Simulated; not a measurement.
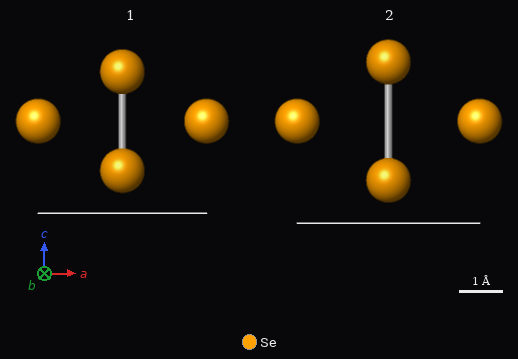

Two geometries of a free-standing layer of Se (a generated structure, set up in P4/mmm) (coarse preliminary run), drawn at one scale. One is the start of a relaxation, the other its converged end. The picture is a ball-and-stick view of the 1 × 2 repeat of the cell, outlined in the plane, without the vacuum, seen along the b axis.

Level of theory: DFT PBE, scalar-relativistic, plane waves, PAW. (plane-wave cutoff 420 eV; k-point mesh 4 × 4 × 1; occupations gaussian; smearing width 0.1 eV; no spin polarisation; cell and atoms relaxed; force threshold 0.04 eV/Å; at most 70 steps)

> Which of the two is the end point?

Structure 1 is the relaxed one. The largest moves, 0.23 Å, are those of Se atoms. In the plane the drawn cell goes a 4.265 → 3.933 Å (−7.8 %), b 8.530 → 7.866 Å (−7.8 %). Some distances before and after: Se–Se 2.769 → 2.314 Å, Se–Se 3.318 → 3.012 Å. Over 5 accepted moves (6 points after the start) the energy falls by 424 meV per atom. Largest force component: 3 eV/Å at the start, 0.0019 eV/Å at the end. The SCF was repeated once at an unchanged geometry on a basis and grid sized afresh for the cell, which shifted the energy by 0.2 meV per atom at most. The program noted that it reset the height of the cell.

Cost: the PBE cell relaxation behind this (3 atoms in its input) took 56 s (wall time) on one thread of Arm Neoverse V1, with a peak memory of 0.57 GiB. Launch command: `dft run input.yaml --threads 1 --pin off --max-ram 2048MiB --backend cpu --events-out ev --progress --plain --runs-dir out`. The host was shared, so the time is rough. The program was a development build.
